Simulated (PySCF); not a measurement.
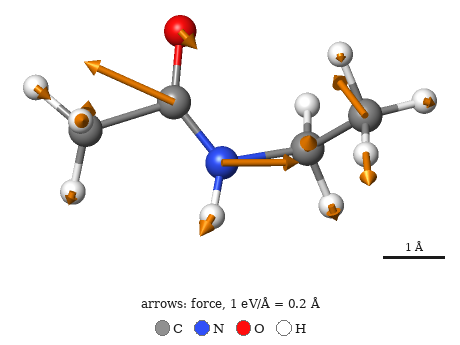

Starting geometry of C4H9NO with the computed forces as orange arrows. Style: ball-and-stick. Shown face on.

The start comes from MMFF94s. Its atoms were then displaced at random by about 0.03 Å.

These are results of PBE0-D3(BJ)/def2-SVP geometry optimisation, gas phase in PySCF 2.14.0, density-fitted response routines, not measurements. 

### What follows when this structure is relaxed?

It isn't relaxed: the largest force vector, on a C atom, is 8.16 eV/Å. The final displacements follow the starting forces only in part (cosine between the two patterns 0.30). The atom that moves furthest after the best rigid fit is an H atom (0.21 Å). By element the largest moves are H 0.21 Å, C 0.12 Å, O 0.12 Å, N 0.07 Å. Near-neighbour distances that change, for instance: C–C 1.614 → 1.513 Å, C–H 1.003 → 1.102 Å, C–N 1.271 → 1.362 Å, C–C 1.595 → 1.521 Å. Among the angles between lasting bonds that change: N–C–O 134.2° → 122.5°, C–N–H 128.2° → 118.9°, H–C–H 114.9° → 107.9°. Over 11 geometry steps the energy falls by 106.4 kJ/mol. Cost: 38 s on 1 thread of AMD EPYC 9B45, on a shared host.
